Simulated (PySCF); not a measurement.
# Run report: C₃H₈AsBO, excited-state calculation

C₃H₈AsBO, computed with TDDFT CAM-B3LYP/def2-SVPD, vertical, gas phase, core orbitals frozen in the response (PySCF 2.14.0).

The geometry comes from this level: GFN2-xTB.

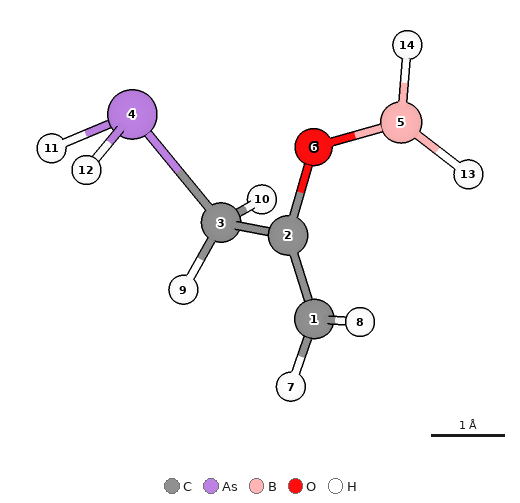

**Figure 1.** The input geometry (ball-and-stick view, seen at a tilt; atoms are numbered from 1 in the order of the input). Bond lengths as drawn: As–C 2.00 Å, As–H 1.50 to 1.51 Å, B–H 1.17 to 1.18 Å, B–O 1.33 Å, C–C 1.32 to 1.49 Å, C–H 1.07 to 1.10 Å and C–O 1.38 Å.

**Key numbers**

| quantity | value |
| --- | --- |
| outcome | converged |
| total energy | −2454.651809 hartree |
| HOMO | −8.44 eV |
| LUMO | 0.24 eV |
| dipole moment | 1.62 D |
| mean polarisability | 86.53 a.u. |
| lowest singlet excitation | 5.81 eV |
| hardware | 1 CPU thread, shared host |
| wall time | 51 s |
| peak memory | 0.93 GiB |

**Remarks**

Spin–orbit coupling is left out, which matters for the heavy atoms.

**Input**
```
{"job": {"kind": "uv", "xc": "CAM-B3LYP", "basis": "def2-SVPD", "nstates": 8, "ntriplets": 3}, "charge": 0, "multiplicity": 1}
C     -1.395684    -0.779542     0.731761
C     -0.398001    -0.238311     0.050507
C     -0.430251     1.069692    -0.661230
As     1.286499     1.981025    -0.203323
B      1.159073    -2.065736    -0.167060
O      0.868185    -0.783825     0.019816
H     -2.361165    -0.309394     0.769569
H     -1.274680    -1.705719     1.265817
H     -1.314636     1.646972    -0.392177
H     -0.439679     0.904871    -1.744416
H      0.730888     3.368597    -0.431375
H      0.944440     2.117039     1.251712
H      0.328204    -2.867819    -0.401019
H      2.296130    -2.338321    -0.110748
```

The first line tells a small driver script what to run in PySCF; the rest is the geometry in Å.

Run as:
```bash
OMP_NUM_THREADS=1 python <driver script> task.json out
```

**Log**
```
coarse grid: 53008 points
cycle   1  E = -2454.5843487221  dE = -1.096e-02  |g| = 5.845e-01  |ddm| = 6.462e+00
cycle   2  E = -2454.5678023348  dE =  1.655e-02  |g| = 6.928e-01  |ddm| = 1.461e+00
cycle   3  E = -2454.6505332114  dE = -8.273e-02  |g| = 8.043e-02  |ddm| = 7.780e-01
cycle   4  E = -2454.6515010929  dE = -9.679e-04  |g| = 3.718e-02  |ddm| = 1.349e-01
cycle   5  E = -2454.6517825751  dE = -2.815e-04  |g| = 1.037e-02  |ddm| = 6.635e-02
cycle   6  E = -2454.6518088470  dE = -2.627e-05  |g| = 2.587e-03  |ddm| = 1.961e-02
cycle   7  E = -2454.6518105347  dE = -1.688e-06  |g| = 7.182e-04  |ddm| = 5.916e-03
final grid: 112096 points
cycle   8  E = -2454.6518092777  dE = -6.592e-08  |g| = 7.353e-04  |ddm| = 6.453e-03
cycle   9  E = -2454.6518092192  dE =  5.852e-08  |g| = 9.182e-04  |ddm| = 2.744e-03
cycle  10  E = -2454.6518094189  dE = -1.997e-07  |g| = 5.487e-05  |ddm| = 1.387e-03
cycle  11  E = -2454.6518094198  dE = -8.790e-10  |g| = 3.281e-05  |ddm| = 1.532e-04
cycle  12  E = -2454.6518094201  dE = -3.197e-10  |g| = 1.032e-05  |ddm| = 8.920e-05
```

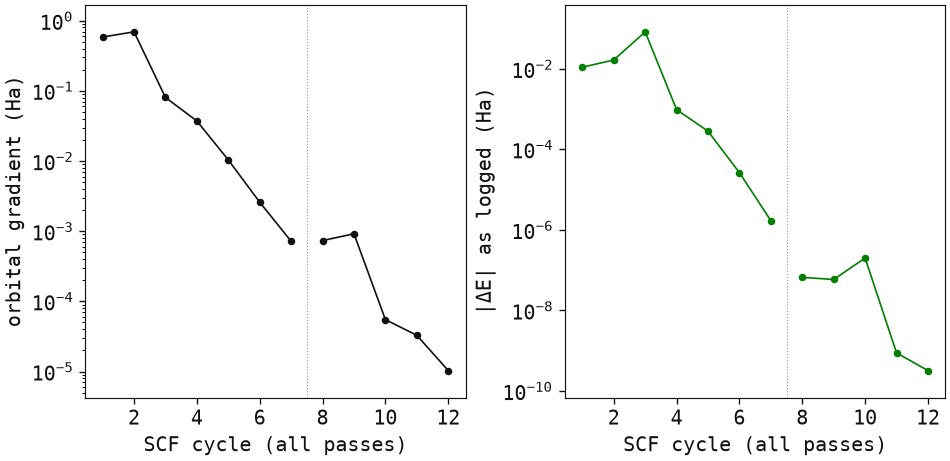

**Figure 2.** Convergence of the self-consistent field: orbital gradient and size of the energy change against the SCF cycle. The dotted line marks the change from a coarse to the final integration grid. The first 7 cycles use a coarse grid, the final grid takes over at cycle 8, and the field converges after 12 cycles in all.

```
converged SCF energy = -2454.6518094201

Static polarisability (au): isotropic 86.528, principal 69.000 87.511 103.074

Singlet excitations
state   eV       nm        f      main configurations
  1   5.8091    213.4   0.06981   H->L 0.77, H-1->L 0.12, H-2->L 0.09
  2   6.3221    196.1   0.01815   H-2->L 0.48, H-1->L 0.38
  3   6.4292    192.8   0.08187   H->L+1 0.70
  4   6.6354    186.9   0.05980   H->L+2 0.27, H-1->L 0.21, H-2->L 0.14
  5   6.8879    180.0   0.13616   H-1->L+1 0.51, H->L+2 0.18
  6   6.9232    179.1   0.06262   H-1->L 0.20, H-1->L+1 0.20, H->L+2 0.19
  7   7.1615    173.1   0.02917   H->L+5 0.56, H->L+4 0.17
  8   7.2608    170.8   0.20279   H->L+4 0.30, H-1->L+2 0.25, H->L+5 0.22

Triplet excitations (Tamm-Dancoff, eV): 4.2527 5.4595 5.6445
```

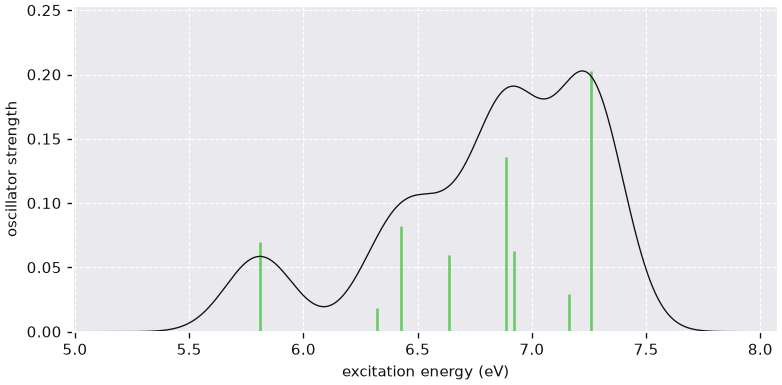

**Figure 3.** Computed excitations as sticks (degenerate states added up, dark ones marked on the axis), with a Gaussian envelope of 0.35 eV full width at half maximum, scaled to the tallest. Of the 8 states the lowest lies at 5.81 eV (f = 0.070); the strongest line is at 7.26 eV, or 171 nm (f = 0.203).

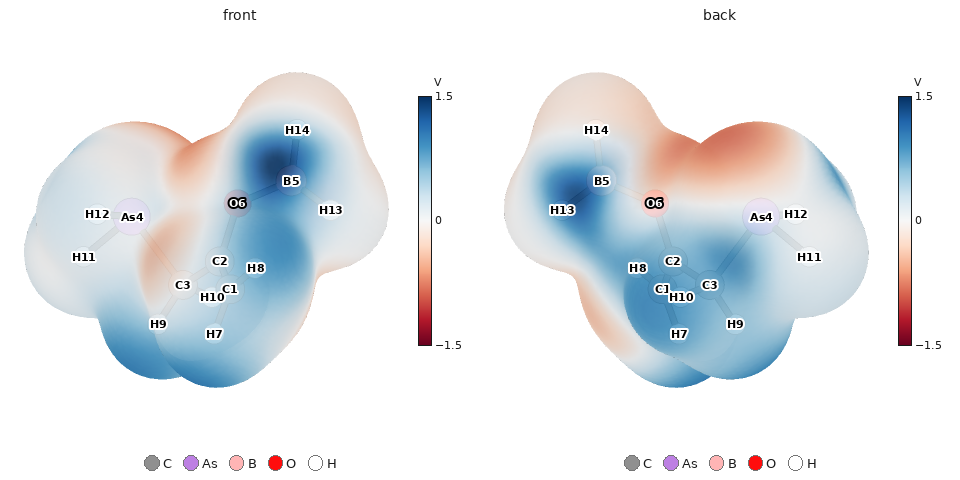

**Figure 4.** The molecular electrostatic potential painted on the density surface at 0.002 e/bohr³, seen at a tilt and from behind; red is negative and blue positive. Its dipole moment is 1.62 D.

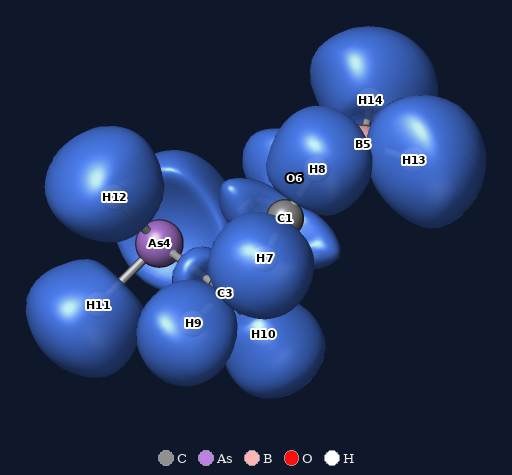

**Figure 5.** Isosurface of the electron localisation function at 0.75 (blue), seen at an oblique angle. Core shells and regions of very low density are left out. Values along the shortest contacts: C–C (1.32 Å): the ELF peaks at about 0.95 between the atoms (a double or triple bond). B–O (1.33 Å): the ELF peaks at about 0.90 between the atoms, which marks a polar covalent bond.

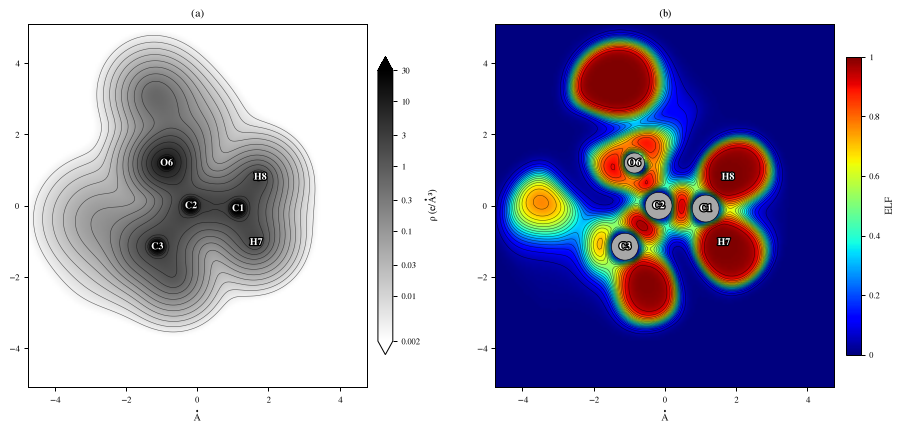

**Figure 6.** (a) electron density; (b) electron localisation function on the plane of atoms C2, C1 and H7. Grey discs, where drawn, cover atomic cores. Atoms in the plane: C, O and H. C–C (1.32 Å): ρ at the midpoint is about 2.4 e/Å³; the ELF peaks at about 0.95 between the atoms; a double or triple bond. C–O (1.38 Å): ρ is about 2.2 e/Å³ halfway, with its minimum of 1.8 e/Å³ about 0.5 Å from C; the ELF peaks at about 0.90 between the atoms, which marks a shared but strongly polarised pair. C–C (1.49 Å): ρ at the midpoint is about 1.8 e/Å³; the ELF peaks at about 0.95 between the atoms, which marks localised, shared-pair bonding.

Hardware: one thread of Arm Neoverse V2. The machine was shared with other jobs.
